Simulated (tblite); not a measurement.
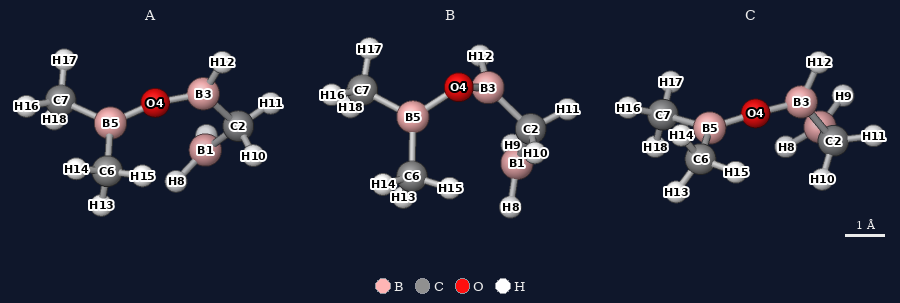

3 geometries from one relaxation of C3H11B3O, in shuffled order. Style: ball-and-stick. Shown from a free direction.

The calculation used tblite 0.8.0, GFN2-xTB geometry optimisation, gas phase. 

### Order the frames from highest to lowest energy.

B, A, C. They are steps 0, 76, 233, at +1.542 eV, +0.098 eV relative to the last. Over 233 geometry steps the energy falls by 1.542 eV. H8 moves most after the best rigid fit: 2.16 Å. By element the largest moves are H 2.16 Å, B 1.15 Å, C 1.14 Å, O 0.92 Å. Among the contacts that change: B3–O4 1.465 → 1.299 Å, O4–B5 1.455 → 1.308 Å, C2–B3 1.583 → 1.613 Å, C7–H17 1.116 → 1.087 Å. Among the angles between lasting bonds that change: B3–O4–B5 107.4° → 175.7°, B1–C2–B3 110.9° → 105.6°, B5–C6–H15 109.2° → 112.5°. Groups turn about C2–B3 by about 25°, B1–C2 by about 25°, B5–C7 by about 25°. Cost: 2.2 s on 1 thread of Arm Neoverse N1, on a shared host.
